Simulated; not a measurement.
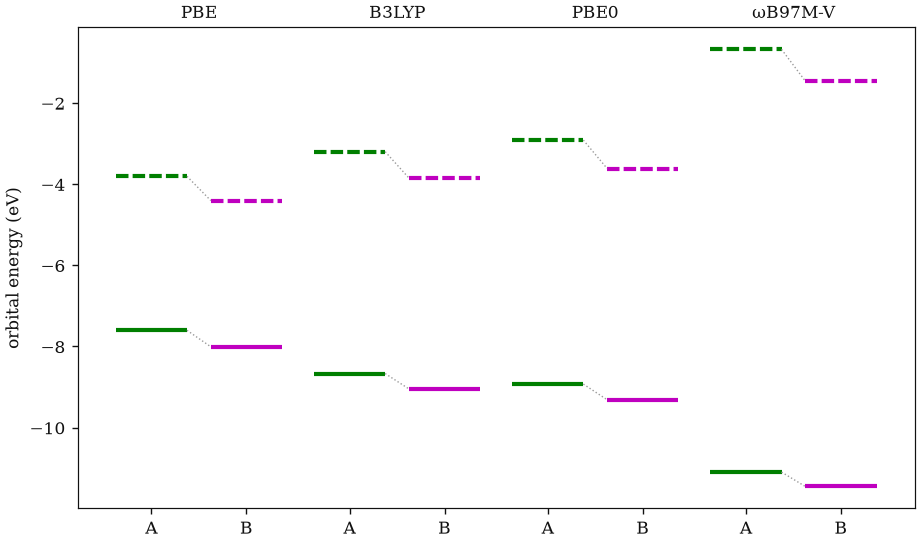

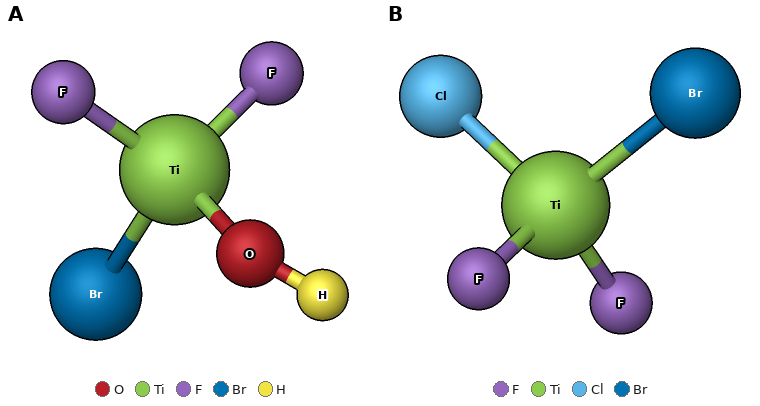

One change: A, TiHOBrF₂ (SMILES [OH][Ti]([F])([F])[Br]), becomes B, TiBrClF₂ (SMILES [F][Ti]([F])([Cl])[Br]). OH on Ti is replaced by Cl. HOMO (solid) and LUMO (dashed) computed in def2-TZVPP at PBE0-D4/def2-TZVP geometries, both minima by their frequencies, gas phase.

What does the change do to HOMO and LUMO?

Answer. PBE: the HOMO falls by 0.41 eV, the LUMO falls by 0.60 eV, and the separation goes from 3.80 to 3.60 eV. B3LYP: the HOMO falls by 0.38 eV, the LUMO falls by 0.65 eV, and the separation goes from 5.47 to 5.20 eV. PBE0: the HOMO falls by 0.39 eV, the LUMO falls by 0.70 eV, and the separation goes from 6.01 to 5.70 eV. ωB97M-V: the HOMO falls by 0.35 eV, the LUMO falls by 0.78 eV, and the separation goes from 10.42 to 9.99 eV.

Do the functionals agree on the effect?

Answer. They agree on the direction for both levels; the HOMO shift lies between −0.41 and −0.35 eV and the LUMO shift between −0.78 and −0.60 eV, while the separations themselves differ by up to 6.6 eV between functionals.
